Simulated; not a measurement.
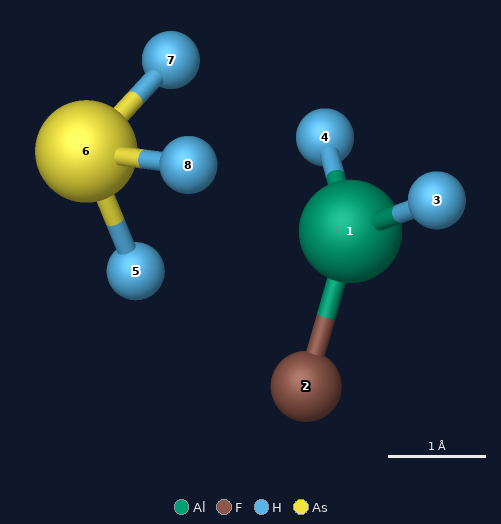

Figure 1. The input geometry (ball-and-stick view, seen at a tilt; atoms are numbered from 1 in the order of the input). Sticks mark near contacts. Bond lengths as drawn: Al–F 1.68 Å, Al–H 1.58 Å and As–H 1.52 to 1.53 Å.

## Nudged elastic band of AlAsH5F

- system: AlAsH5F
- method: UKS PBE0-D4/def2-SVP

One setting was made poor on purpose. It belongs to a series of runs on one base structure; here: band between the two ends. Figures and captions count atoms from 1; the log counts them from 0 in places.

**The input**
```yaml
crystal:
  periodic: [false, false, false]
  atoms:
    - { symbol: Al, position_ang: [-0.067665, -0.056956, -1.2971] }
    - { symbol: F, position_ang: [-1.459881, -0.995583, -1.333086] }
    - { symbol: H, position_ang: [1.312015, -0.827458, -1.274766] }
    - { symbol: H, position_ang: [-0.262498, 1.488208, -1.574541] }
    - { symbol: H, position_ang: [-1.010546, -0.328368, 0.904282] }
    - { symbol: As, position_ang: [-0.059916, 0.256936, 1.953486] }
    - { symbol: H, position_ang: [0.539524, 1.250921, 0.95864] }
    - { symbol: H, position_ang: [1.008866, -0.787901, 1.663185] }
magnetization:
  spin_polarized: true
basis:
  gaussian: { orbitals: def2-SVP }
hamiltonian:
  xc: pbe0
  dispersion: d4
neb:
  order_check: false
  images: 5
  f_tol: 0.5
  max_iterations: 60
  final_atoms:
    - { symbol: Al, position_ang: [0.26297056, 0.06630712, -0.97312569] }
    - { symbol: F, position_ang: [-1.61168665, -0.82592591, -0.80590016] }
    - { symbol: H, position_ang: [1.10376892, -1.12343062, -1.6053282] }
    - { symbol: H, position_ang: [-0.1103488, 1.39281299, -1.76273476] }
    - { symbol: H, position_ang: [-1.65137149, -0.78044689, 0.14332817] }
    - { symbol: As, position_ang: [0.08787005, 0.13917016, 1.4990217] }
    - { symbol: H, position_ang: [0.47681886, 1.5896587, 1.68842491] }
    - { symbol: H, position_ang: [1.44187756, -0.45834654, 1.81641404] }
  initial_path:
    images:
      - { positions_ang: [[-0.067665, -0.056956, -1.2971], [-1.459881, -0.995583, -1.333086], [1.312015, -0.827458, -1.274766], [-0.262498, 1.488208, -1.574541], [-1.010546, -0.328368, 0.904282], [-0.059916, 0.256936, 1.953486], [0.539524, 1.250921, 0.95864], [1.008866, -0.787901, 1.663185]] }
      - { positions_ang: [[-0.01122671, 0.02094762, -1.18195481], [-1.49761776, -1.02229441, -1.11275682], [1.33888518, -0.74088029, -1.30211151], [-0.28746877, 1.4461648, -1.66257105], [-1.04155928, -0.37381945, 0.69151864], [-0.09299345, 0.26282108, 1.91529355], [0.6465467, 1.2225665, 1.00077917], [0.94533308, -0.81570685, 1.65190283]] }
      - { positions_ang: [[0.04521159, 0.09885124, -1.06680962], [-1.53535451, -1.04900582, -0.89242763], [1.36575536, -0.65430258, -1.32945703], [-0.31243954, 1.4041216, -1.75060111], [-1.07257257, -0.4192709, 0.47875529], [-0.1260709, 0.26870616, 1.87710109], [0.7535694, 1.19421201, 1.04291834], [0.88180017, -0.84351271, 1.64062067]] }
      - { positions_ang: [[0.10164988, 0.17675486, -0.95166443], [-1.57309127, -1.07571723, -0.67209845], [1.39262554, -0.56772487, -1.35680254], [-0.33741031, 1.3620784, -1.83863116], [-1.10358585, -0.46472235, 0.26599193], [-0.15914835, 0.27459124, 1.83890864], [0.8605921, 1.16585751, 1.08505751], [0.81826725, -0.87131856, 1.6293385]] }
      - { positions_ang: [[0.15542344, 0.13993894, -0.95881818], [-1.5859564, -0.99245346, -0.71669902], [1.29634, -0.75296012, -1.43964443], [-0.26172314, 1.37232326, -1.81333236], [-1.28618106, -0.56996387, 0.22510401], [-0.07680888, 0.22945088, 1.72561299], [0.73266768, 1.30712458, 1.28617998], [1.02613736, -0.73366122, 1.69169701]] }
      - { positions_ang: [[0.209197, 0.10312303, -0.96597194], [-1.59882152, -0.90918969, -0.76129959], [1.20005446, -0.93819537, -1.52248632], [-0.18603597, 1.38256812, -1.78803356], [-1.46877628, -0.67520538, 0.18421609], [0.00553058, 0.18431052, 1.61231735], [0.60474327, 1.44839164, 1.48730244], [1.23400746, -0.59600388, 1.75405553]] }
      - { positions_ang: [[0.26297056, 0.06630712, -0.97312569], [-1.61168665, -0.82592591, -0.80590016], [1.10376892, -1.12343062, -1.6053282], [-0.1103488, 1.39281299, -1.76273476], [-1.65137149, -0.78044689, 0.14332817], [0.08787005, 0.13917016, 1.4990217], [0.47681886, 1.5896587, 1.68842491], [1.44187756, -0.45834654, 1.81641404]] }
```

Machine: 2 threads of Arm Neoverse V1, 24 GiB of memory available, shared host.

Command:
```bash
dft run input.yaml --threads 2 --pin off --max-ram 3072MiB --backend cpu --events-out ev --progress --plain --runs-dir out
```

**The program's output**
```
Engine: dft, aarch64-unknown-linux-gnu
Functional definition: PBE0
  parameter a = 0.25
  parameter kappa = 0.804
  parameter beta = 0.06672455060314922
  exchange = (1 - a)*pbe_x(kappa = kappa, mu = beta*pi^2/3) + a*exact_x
  correlation = pbe_c(beta = beta)
919 factors; integrals over basis functions are off by at most 5.9e-4 eV
mean field evaluation 1: about -70210.6484 eV, gradient 2.4e1 eV
mean field evaluation 2: about -70207.2303 eV, gradient 4.2e1 eV
mean field evaluation 4: about -70212.6017 eV, gradient 7.6e-1 eV
mean field evaluation 8: about -70212.6107 eV, gradient 6.8e-3 eV
mean field -70212.61073039 eV, -2580.2658525251 hartree, gradient 5.7e-5 eV, S^2 0.000000; 0 other end points of the search recorded, 0 dependent functions left out
the calculation of the forces begins
reference -70212.61075967 eV, -2580.2658536009 hartree; 30, 30 occupied and 59, 59 virtual orbitals, 919 factors
921 factors; integrals over basis functions are off by at most 1.4e-3 eV
mean field evaluation 16: about -70210.7798 eV, gradient 1.9e1 eV
mean field -70211.78209578 eV, -2580.2354007649 hartree, gradient 9.1e-6 eV, S^2 0.000000; 0 other end points of the search recorded, 0 dependent functions left out
[... from here on the field's lines of each further geometry are left out, up to the last ...]
NEB iter   1: max|band force component| = 2.475e0 eV/Å  barrier→ = 1.6428 eV  barrier← = 0.8149 eV  Δτ_max = 0.2000 Å  (186 SCF iters)
NEB iter   2: max|band force component| = 1.368e0 eV/Å  barrier→ = 1.1786 eV  barrier← = 0.3507 eV  Δτ_max = 0.1971 Å  (145 SCF iters)
NEB iter   3: max|band force component| = 7.140e-1 eV/Å  barrier→ = 1.0609 eV  barrier← = 0.2331 eV  Δτ_max = 0.1230 Å  (146 SCF iters)
the calculation of the forces begins
reference -70211.75237558 eV, -2580.2343085674 hartree; 30, 30 occupied and 59, 59 virtual orbitals, 921 factors
921 factors; integrals over basis functions are off by at most 1.1e-3 eV
mean field -70211.57896298 eV, -2580.2279357719 hartree, gradient 1.2e-5 eV, S^2 0.000000; 1 other end points of the search recorded, 0 dependent functions left out
the calculation of the forces begins
reference -70211.57899037 eV, -2580.2279367785 hartree; 30, 30 occupied and 59, 59 virtual orbitals, 921 factors
NEB iter   4: max|band force component| = 3.406e-1 eV/Å  barrier→ = 1.0263 eV  barrier← = 0.1985 eV  CI = image 3  Δτ_max = 0.0000 Å  (282 SCF iters)
```

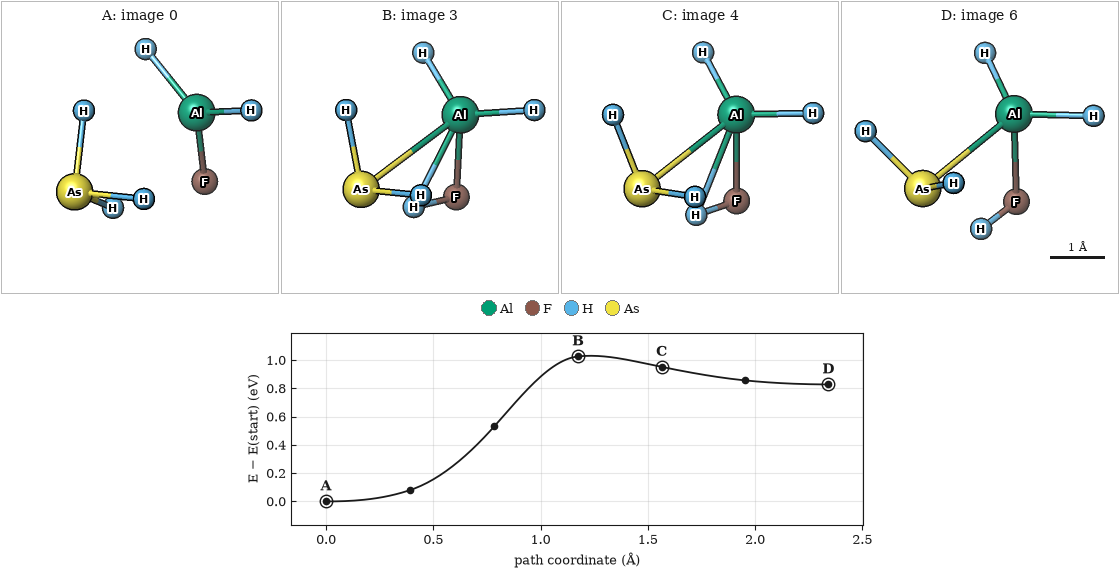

Figure 2. Images of the last band (counted from 0; ball-and-stick, seen at a tilt) above the energy along the path; the line is a cubic interpolation that uses the forces. The highest image is number 3, 1.026 eV above the start and 0.199 eV above the end (the climbing image); the end lies 0.828 eV above the start. The path is 2.34 Å long. The band converged in 4 iterations.

```
Total energy: -70211.70250924 eV, -2580.2324760134 hartree
Atom 0 at     0.120086     0.055334    -0.976191 Å, force     0.120043     0.149349    -0.213967 eV/Å
Atom 1 at    -1.472284    -0.885487    -0.753273 Å, force    -0.169497    -0.176166    -0.037022 eV/Å
Atom 2 at     1.293449    -0.904979    -1.434108 Å, force    -0.033942     0.017307     0.033142 eV/Å
Atom 3 at    -0.274372     1.447539    -1.625364 Å, force     0.093911    -0.013550     0.027480 eV/Å
Atom 4 at    -1.207508    -0.557201     0.300150 Å, force     0.024870     0.141484     0.102061 eV/Å
Atom 5 at    -0.141965     0.188945     1.659274 Å, force    -0.095304    -0.188582     0.191111 eV/Å
Atom 6 at     0.639019     1.415737     1.215377 Å, force    -0.009961     0.020370    -0.123775 eV/Å
Atom 7 at     1.043475    -0.760091     1.614237 Å, force     0.069880     0.049789     0.020969 eV/Å
Dipole moment:     0.061980    -0.010834     0.108825 e Å
this run last wrote the band of iteration 4 to [file]
```

**The last band as extended XYZ (Å, eV, eV/Å)**
```
8
Properties=species:S:1:pos:R:3:forces:R:3 image=0 energy=-70212.72882
Al   -0.0677   -0.0570   -1.2971   -0.0053   0.0024   0.0112
F    -1.4599   -0.9956   -1.3331    0.0066   0.0057  -0.0032
H     1.3120   -0.8275   -1.2748    0.0035  -0.0107  -0.0033
H    -0.2625    1.4882   -1.5745   -0.0046   0.0023  -0.0049
H    -1.0105   -0.3284    0.9043    0.0003  -0.0024   0.0041
As   -0.0599    0.2569    1.9535   -0.0013  -0.0007  -0.0092
H     0.5395    1.2509    0.9586   -0.0005   0.0021   0.0050
H     1.0089   -0.7879    1.6632    0.0013   0.0014   0.0003
8
Properties=species:S:1:pos:R:3:forces:R:3 image=1 energy=-70212.64768
Al   -0.0264   -0.0487   -1.2117    0.0040   0.0641  -0.2339
F    -1.4325   -0.9701   -1.0842   -0.1766  -0.2086  -0.2759
H     1.3315   -0.8448   -1.3591    0.0199   0.0155   0.0784
H    -0.2812    1.4611   -1.6108    0.0725   0.0321   0.0578
H    -0.9892   -0.3159    0.7039    0.1249   0.1564   0.3311
As   -0.1364    0.2133    1.8756    0.0072  -0.0372   0.1375
H     0.5609    1.3044    1.0643   -0.0516  -0.0433  -0.0921
H     0.9731   -0.7995    1.6222   -0.0003   0.0210  -0.0029
8
Properties=species:S:1:pos:R:3:forces:R:3 image=2 energy=-70212.19661
Al    0.0361   -0.0132   -1.0859   -0.3092  -0.1421  -0.5516
F    -1.4385   -0.9166   -0.9001   -0.0778  -0.2198  -0.6849
H     1.3071   -0.8966   -1.4033    0.0693   0.0391   0.1287
H    -0.2675    1.4475   -1.6128    0.1380   0.0706   0.1018
H    -1.0568   -0.4158    0.5079    0.6993   0.6405   1.0275
As   -0.1733    0.1821    1.7459   -0.1616  -0.1977   0.3570
H     0.5826    1.3788    1.1558   -0.2656  -0.2088  -0.3000
H     1.0103   -0.7663    1.5925   -0.0925   0.0182  -0.0785
8
Properties=species:S:1:pos:R:3:forces:R:3 image=3 energy=-70211.70248
Al    0.1201    0.0553   -0.9762    0.1200   0.1493  -0.2140
F    -1.4723   -0.8855   -0.7533   -0.1695  -0.1762  -0.0370
H     1.2934   -0.9050   -1.4341   -0.0339   0.0173   0.0331
H    -0.2744    1.4475   -1.6254    0.0939  -0.0135   0.0275
H    -1.2075   -0.5572    0.3001    0.0249   0.1415   0.1021
As   -0.1420    0.1889    1.6593   -0.0953  -0.1886   0.1911
H     0.6390    1.4157    1.2154   -0.0100   0.0204  -0.1238
H     1.0435   -0.7601    1.6142    0.0699   0.0498   0.0210
8
Properties=species:S:1:pos:R:3:forces:R:3 image=4 energy=-70211.77694
Al    0.1656    0.0949   -0.9496    0.2423  -0.0044  -0.0927
F    -1.5206   -0.9344   -0.7553   -0.0656   0.0916   0.3346
H     1.2403   -0.9494   -1.4775   -0.0624   0.0419  -0.0427
H    -0.2565    1.4382   -1.6841    0.0081  -0.0433   0.0049
H    -1.3923   -0.6610    0.2027   -0.2249  -0.1794  -0.3810
As   -0.0682    0.2029    1.5773    0.1346   0.1155   0.0734
H     0.6884    1.5166    1.4034   -0.0678  -0.1385   0.0782
H     1.1431   -0.7079    1.6832    0.0357   0.1167   0.0252
8
Properties=species:S:1:pos:R:3:forces:R:3 image=5 energy=-70211.87218
Al    0.2213    0.0900   -0.9613    0.1315  -0.0368  -0.0759
F    -1.5718   -0.9139   -0.7925    0.0253   0.0853   0.1779
H     1.1952   -1.0213   -1.5476   -0.0642   0.0235  -0.0439
H    -0.2133    1.4118   -1.7291    0.0041  -0.0337  -0.0091
H    -1.5709   -0.7303    0.1529   -0.1103  -0.0924  -0.1551
As    0.0166    0.1945    1.5137    0.1335   0.0735   0.0525
H     0.6433    1.5782    1.5876   -0.0684  -0.1186   0.0553
H     1.2795   -0.6092    1.7763   -0.0515   0.0991  -0.0018
8
Properties=species:S:1:pos:R:3:forces:R:3 image=6 energy=-70211.90098
Al    0.2630    0.0663   -0.9731    0.0003   0.0007  -0.0106
F    -1.6117   -0.8259   -0.8059    0.0103   0.0040  -0.0177
H     1.1038   -1.1234   -1.6053   -0.0045   0.0014   0.0026
H    -0.1103    1.3928   -1.7627    0.0004  -0.0040   0.0035
H    -1.6514   -0.7804    0.1433   -0.0055  -0.0010   0.0286
As    0.0879    0.1392    1.4990    0.0075   0.0015  -0.0212
H     0.4768    1.5897    1.6884   -0.0045  -0.0034   0.0073
H     1.4419   -0.4583    1.8164   -0.0040   0.0008   0.0075
```

**Summary**

```json
{"quantity": "outcome", "value": "converged"}
{"quantity": "highest image above the start", "value": "1.026 eV"}
{"quantity": "highest image above the end", "value": "0.199 eV"}
{"quantity": "wall time", "value": "82 s (CPU time 2.6 min)"}
{"quantity": "peak memory", "value": "0.26 GiB"}
```

A deliberately poor setting: loose force. Whether the highest image is a saddle point, and of what order, was not checked.
